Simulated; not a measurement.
# Atoms in SnO

SnO in the orthorhombic space group Pmma, a = 4.498 Å, b = 2.922 Å and c = 5.108 Å. The picture shows the structure after relaxing cell and atoms with PBEsol.

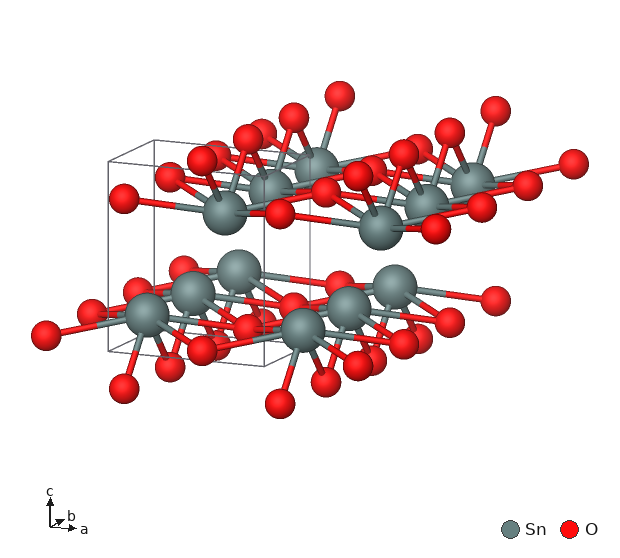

Thin lines mark the conventional cell. Atoms beyond the cell are drawn where they complete the neighbours of those inside.

Around each Sn lie six O, two at 2.23 Å and four at 2.72 Å. Each O is bound to six Sn. The bonds drawn link the atoms into layers; none run from one layer to the next.

The conventional cell holds 2 formula units in 67.1 Å³, which makes a density of 6.66 g/cm³. This arrangement was built for the calculation; it isn't taken from a measured crystal.

Cost of the run (cell relaxation, PBEsol, SnO, 4 atoms, k-mesh 8×12×8, cutoff 420 eV): 32 s of wall time on 4 threads of Arm Neoverse V2, shared host.
